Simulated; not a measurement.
# States layer by layer in In₂Te₂ monolayer

The density of states of In₂Te₂ monolayer, projected onto the atoms of each layer (PBE-D3(BJ), 36 × 36 k-points in the plane). Symbols along the top name the layers, the dashed line is the valence edge. The brightest or darkest 1 % of values share one colour.

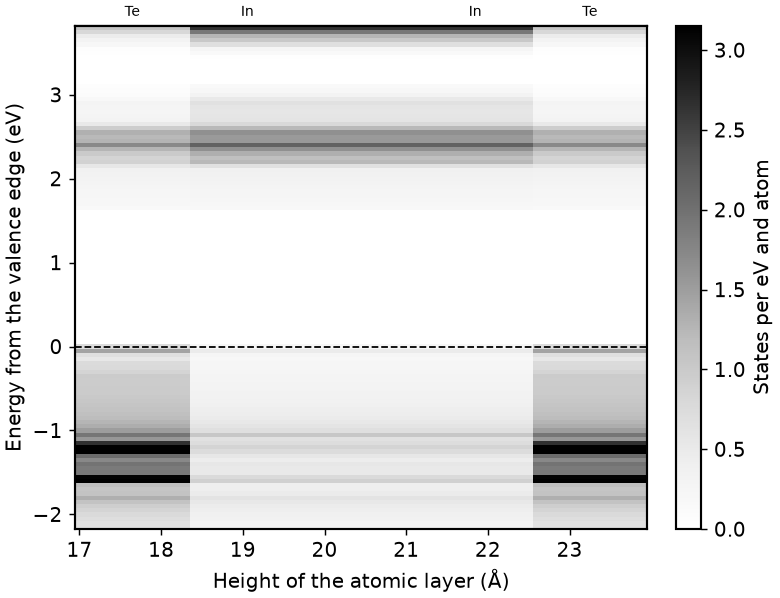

On this mesh of k-points the gap is 1.63 eV, and no layer has states in it. In the top 1 eV of the valence band the Te layers at 17.6 and 23.3 Å have the most states per atom (0.95 per eV), in the lowest 1 eV of the conduction band the In layers at 19.1 and 21.8 Å (0.81). Spin–orbit coupling is left out. Whether such a sheet can be made isn't tested here.

Values given without a source come from calculations.

Run time: 92 s on 4 threads of Intel Xeon Platinum 8375C at 2.90GHz (Ice Lake), shared host (SCF, bands and DOS, PBE-D3(BJ), InTe, 4 atoms, k-mesh 36×36×1, cutoff 420 eV).
